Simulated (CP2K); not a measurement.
**SnGeSiH7F (SMILES [F][SnH2][GeH2][SiH3]) at PM3**

Aim: the vertical electron affinity of SnGeSiH7F at PM3, from 2 runs. 

The results are computed with CP2K 2026.2.

1 further run of the same task is left out (set aside as unsound or not needed).

## (1) The system as given

The species is SnGeSiH7F (11 atoms), meant as a singlet with charge 0. SMILES: `[F][SnH2][GeH2][SiH3]`. Geometry: a rough force-field guess. This is one conformer, not always the lowest.

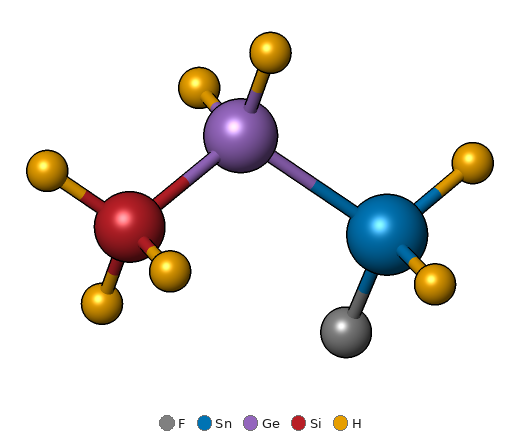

The structure, seen from a chosen angle (fluorine grey, tin blue, germanium purple, silicon red, hydrogen amber).

## (2) Energy and forces at PM3

Input file molecule.xyz:

```xyz
11

F     -2.639200     1.258500    -0.026400
Sn    -0.883300     1.793800     0.472900
Ge     0.491600    -0.350800     0.830200
Si     0.613300    -1.578800    -1.113300
H     -0.150000     2.742500    -0.819500
H     -0.922800     2.744800     1.953600
H      2.003300     0.037500     1.226700
H     -0.067100    -1.175900     1.977000
H      1.335500    -2.794900    -0.867700
H     -0.838600    -1.947200    -1.444800
H      1.122800    -0.786500    -2.168000
```

Input file job.inp:

```
&GLOBAL
 PROJECT_NAME job
 RUN_TYPE ENERGY_FORCE
 PRINT_LEVEL MEDIUM
&END GLOBAL

&FORCE_EVAL
 METHOD QUICKSTEP
 &DFT
  &QS
   METHOD PM3
   EPS_DEFAULT 1.0E-10
   &SE
    &COULOMB
     CUTOFF [angstrom] 50
     RC_RANGE [angstrom] 0
    &END COULOMB
    &EXCHANGE
     CUTOFF [angstrom] 50
     RC_RANGE [angstrom] 0
    &END EXCHANGE
   &END SE
  &END QS
  &POISSON
   PERIODIC NONE
   POISSON_SOLVER ANALYTIC
  &END POISSON
  &SCF
   SCF_GUESS ATOMIC
   EPS_SCF 1.0E-06
   MAX_SCF 40
   &OT
    MINIMIZER DIIS
    PRECONDITIONER FULL_ALL
   &END OT
   &OUTER_SCF
    EPS_SCF 1.0E-06
    MAX_SCF 5
   &END OUTER_SCF
  &END SCF
  &PRINT
   &MOMENTS
    PERIODIC F
    REFERENCE COM
    MAX_MOMENT 1
   &END MOMENTS
   &MO_CUBES
    NLUMO 1
    NHOMO -1
    WRITE_CUBE F
   &END MO_CUBES
   &HIRSHFELD OFF
   &END HIRSHFELD
  &END PRINT
 &END DFT
 &SUBSYS
  &CELL
   ABC 20.6 21.5 20.1
   PERIODIC NONE
  &END CELL
  &TOPOLOGY
   COORD_FILE_NAME molecule.xyz
   COORD_FILE_FORMAT XYZ
   &CENTER_COORDINATES
   &END CENTER_COORDINATES
  &END TOPOLOGY
 &END SUBSYS
 &PRINT
  &FORCES ON
  &END FORCES
 &END PRINT
&END FORCE_EVAL
```

The run is started by

```
$ OMP_NUM_THREADS=1 cp2k.psmp -i job.inp -o job.out
```

Log:

```text
CP2K| version string:                                       CP2K version 2026.2
[...]
 GLOBAL| Method name                                                        CP2K
[...]
 GLOBAL| Run type                                                   ENERGY_FORCE
[...]
                             - Atoms:                                         11
[...]
                             - Spherical basis functions:                     23
[...]
 Number of electrons:                                                         26
[...]
     1 OT DIIS     0.15E+00    0.0     0.42212670       -25.1061089799 -2.51E+01
[...]
    12 OT DIIS     0.15E+00    0.0     0.00000040       -28.9661328035 -8.76E-11
  *** SCF run converged in    12 steps ***
  Core-core repulsion energy [eV]:                           1170.38604406811555
  Core Hamiltonian energy [eV]:                             -1258.80568416539018
  Two-electron integral energy [eV]:                        -1399.57783691928717
  Electronic energy [eV]:                                   -1958.59460262503399
  Total energy [eV]:                                         -788.20855855691798
  Atomic reference energy [eV]:                               788.06886211075016
  Heat of formation [kcal/mol]:                                -3.22147683403666
[...]
 SE_DIPOLE| Moment [Debye]         -2.34177724       0.11827225       0.13718880
 SE_DIPOLE| Derivative [a.u.]       0.00000000       0.00000000       0.00000000
 *** WARNING in qs_scf_post_se.F:140 :: Printing of MO cube files not ***
 *** implemented for Semi-Empirical method.                           ***
 ENERGY| Total FORCE_EVAL ( QS ) energy [hartree]            -28.966132803545015
 FORCES| Atomic forces [hartree/bohr]
 FORCES|   Atom     x               y               z               |f|
 FORCES|      1 -2.24214886E-02 -2.17275613E-03 -6.01794480E-03   2.33165109E-02
 FORCES|      2  3.93726922E-02  1.77299744E-02  1.01858257E-02   4.43656616E-02
 FORCES|      3  2.22178106E-02  2.21488574E-02  2.56765086E-02   4.05399320E-02
 FORCES|      4 -2.77509049E-02 -1.25630570E-02 -6.31729920E-03   3.11103101E-02
 FORCES|      5 -1.12621784E-02 -1.11541755E-02  1.42744468E-02   2.13310132E-02
 FORCES|      6 -2.37959798E-03 -1.11191402E-02 -1.73647893E-02   2.07565333E-02
 FORCES|      7 -2.55547094E-02 -5.72872175E-03 -7.47912513E-03   2.72359824E-02
 FORCES|      8  5.72915768E-04  1.37467900E-03 -4.61223230E-03   4.84671658E-03
 FORCES|      9  8.48869919E-03 -9.29974619E-03  1.32962941E-03   1.26614062E-02
 FORCES|     10  9.84572381E-03  1.94049405E-03  1.86712154E-03   1.02073472E-02
 FORCES|     11  8.87103772E-03  8.84359196E-03 -1.15421413E-02   1.70330695E-02
 FORCES| Sum    -5.27355937E-16  3.46944695E-18  2.01227923E-16
 FORCES| Total atomic force                                       5.64454602E-16
[...]
```

It took 0.68 s on 1 thread of Arm Neoverse V1, shared host.

## (3) The doublet anion

molecule.xyz is that of step 2.

Changes to job.inp since step 2:

```diff
@@ -1,10 +1,7 @@
-&GLOBAL
- PROJECT_NAME job
- RUN_TYPE ENERGY_FORCE
- PRINT_LEVEL MEDIUM
-&END GLOBAL
-
 &FORCE_EVAL
- METHOD QUICKSTEP
+ METHOD QS
  &DFT
+  CHARGE -1
+  MULTIPLICITY 2
+  UNRESTRICTED_KOHN_SHAM T
   &QS
@@ -23,2 +20,3 @@
   &END QS
+  # no periodic images
   &POISSON
@@ -55,3 +53,5 @@
  &END DFT
+ # atoms, cell and kinds
  &SUBSYS
+  # box in angstrom
   &CELL
@@ -67,2 +67,3 @@
  &END SUBSYS
+ # extra output
  &PRINT
@@ -72 +73,7 @@
 &END FORCE_EVAL
+
+&GLOBAL
+ PROJECT_NAME job
+ RUN_TYPE ENERGY_FORCE
+ PRINT_LEVEL MEDIUM
+&END GLOBAL
```

The run is started by

```
$ OMP_NUM_THREADS=1 cp2k.psmp -i job.inp -o job.out
```

Log, cut to the lines that bear on the results:

```text
CP2K| version string:                                       CP2K version 2026.2
[...]
 GLOBAL| Method name                                                        CP2K
[...]
 GLOBAL| Run type                                                   ENERGY_FORCE
[...]
                             - Atoms:                                         11
[...]
                             - Spherical basis functions:                     23
[...]
 Number of electrons:                                                         14
[...]
     1 OT DIIS     0.15E+00    0.0     0.20175816       -25.3092447379 -2.53E+01
[...]
    14 OT DIIS     0.15E+00    0.0     0.00000073       -29.0806203626 -1.36E-09
  *** SCF run converged in    14 steps ***
  Core-core repulsion energy [eV]:                           1170.38604406811555
  Core Hamiltonian energy [eV]:                             -1285.46895515008350
  Two-electron integral energy [eV]:                        -1352.48202478393500
  Electronic energy [eV]:                                   -1961.70996754205089
  Total energy [eV]:                                         -791.32392347393522
  Atomic reference energy [eV]:                               788.06886211075016
  Heat of formation [kcal/mol]:                               -75.06350420876288
[...]
 SE_DIPOLE| Moment [Debye]          0.14008567      -2.67171282      -0.00794271
 SE_DIPOLE| Derivative [a.u.]       0.00000000       0.00000000       0.00000000
 *** WARNING in qs_scf_post_se.F:140 :: Printing of MO cube files not ***
 *** implemented for Semi-Empirical method.                           ***
 ENERGY| Total FORCE_EVAL ( QS ) energy [hartree]            -29.080620362729480
[...]
```

It took 1.1 s on 1 thread of Arm Neoverse V1, shared host.

## (4) What came out

Level: PM3.

| quantity | value |
| --- | --- |
| singlet SnGeSiH7F: total energy | -28.96613 Eh |
| singlet SnGeSiH7F: dipole moment | 2.35 D |
| singlet SnGeSiH7F: heat of formation at this unrelaxed shape | -3.2 kcal/mol |
| singlet SnGeSiH7F: largest force on an atom | 2.281 eV/Å |
| doublet anion: total energy | -29.08062 Eh |
| doublet anion: heat of formation at this unrelaxed shape | -75.1 kcal/mol |
| doublet anion: largest force on an atom | 2.739 eV/Å |
| vertical electron affinity (to the doublet anion) | 3.115 eV |

What this shows: At fixed nuclei the extra electron is bound by 3.12 eV (72 kcal/mol). The largest force (singlet SnGeSiH7F) is 2.28 eV/Å: the shape isn't a stationary point for this species at this level. A minimal valence basis can't be trusted even for the sign of an electron affinity.
